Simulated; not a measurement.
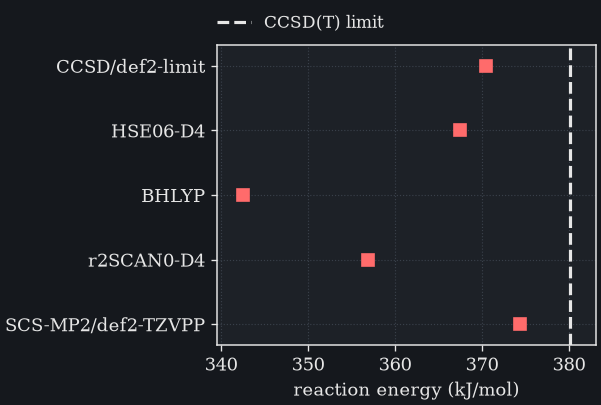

Electronic reaction energy of SiH₄SeS (S[SiH2][SeH]) → HS ([SH]) [doublet] + SiH₃Se ([SiH2][SeH]) [doublet] (SMILES in brackets) at several levels (functionals in def2-TZVPP unless a basis is named), isolated molecules at PBE0-D4 triple-zeta geometries, minima by their frequencies, no zero-point or thermal terms. The line is frozen-core CCSD(T) at the basis limit (MP2 extrapolated from triple and quadruple zeta, plus CCSD(T) less MP2 in a smaller set). No dispersion term is added to BHLYP. The distance of SCS-MP2/def2-TZVPP to the limit includes basis error. The limit lies 17.3 kJ/mol from CCSD(T)/def2-TZVPP, so the line itself is uncertain by a part of that.

What do zero-point energy and temperature add?

Answer. Zero-point change −14.5 kJ/mol; at 298.15 K and 1 bar the CCSD(T) limit plus thermal terms gives an enthalpy of reaction of 369.6 and a free energy of 324.0 kJ/mol (harmonic PBE0-D4 modes, ideal gas).

Give the values.

Answer.
| level | kJ/mol | less CCSD(T) limit |
| --- | --- | --- |
| CCSD/def2-limit | 370.5 | −9.6 |
| HSE06-D4 | 367.5 | −12.6 |
| BHLYP | 342.5 | −37.6 |
| r2SCAN0-D4 | 356.8 | −23.3 |
| SCS-MP2/def2-TZVPP | 374.4 | −5.7 |
| CCSD(T) limit | 380.1 | 0.0 |

Caveats: no scalar relativity up to krypton; outer-core shells are correlated without core-valence functions, which makes the correlated values less sure.
